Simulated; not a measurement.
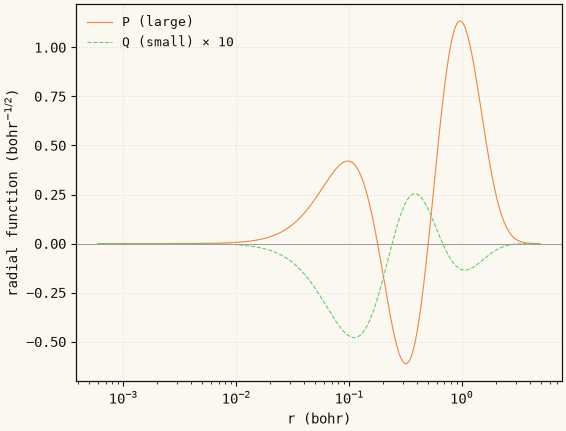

System: the polonium ion Po⁹⁺, configuration [Xe] 4f14 5d5 6s2 (5d3/2: 4, 5d5/2: 1). All numbers are computed, not measured: Dirac Kohn-Sham, PBE, spin-unpolarised, spherical densities, point nucleus (the in-house radial solver).

The plot shows the large and small radial components of one occupied spinor.

### Which spinor (n, l, j) is it?

It is 5d5/2. The spinor has κ = −3: the large component has l = 2 and 2 radial nodes (r = 0.179 and 0.502 bohr), the small one has l = 3. The small component carries 0.048 % of the norm; ⟨r⟩ = 1.06 bohr and the eigenvalue is −165.4 eV. The nodes of P give n − l − 1 and its extent picks the shell; Q has as many nodes as P for κ < 0 and one more for κ > 0.

Run time: the run behind this took 0.14 s of wall time on one thread (processor not recorded).
